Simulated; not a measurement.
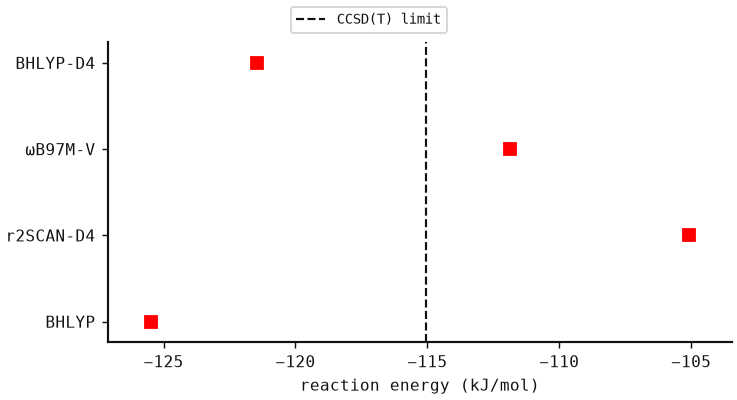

Electronic reaction energy of AlSiH₅SO (O[SiH]([AlH2])S) + CH₄S (CS) → CH₅AlS (C[S][AlH2]) + SiH₄SO (O[SiH2]S) (SMILES in brackets) at several levels (functionals in def2-TZVPP unless a basis is named), isolated molecules at PBE0-D4 triple-zeta geometries, minima by their frequencies, no zero-point or thermal terms. The line is frozen-core CCSD(T) at the basis limit (MP2 extrapolated from triple and quadruple zeta, plus CCSD(T) less MP2 in a smaller set). No dispersion term is added to BHLYP.

Q: What range do the values span, the line included?

A: From −125.5 kJ/mol (BHLYP) to −105.1 kJ/mol (r2SCAN-D4).

Q: Give the values.

A:
```
        level  kJ/mol  less CCSD(T) limit
     BHLYP-D4  −121.5                −6.4
      ωB97M-V  −111.9                 3.2
    r2SCAN-D4  −105.1                10.0
        BHLYP  −125.5               −10.4
CCSD(T) limit  −115.1                 0.0
```
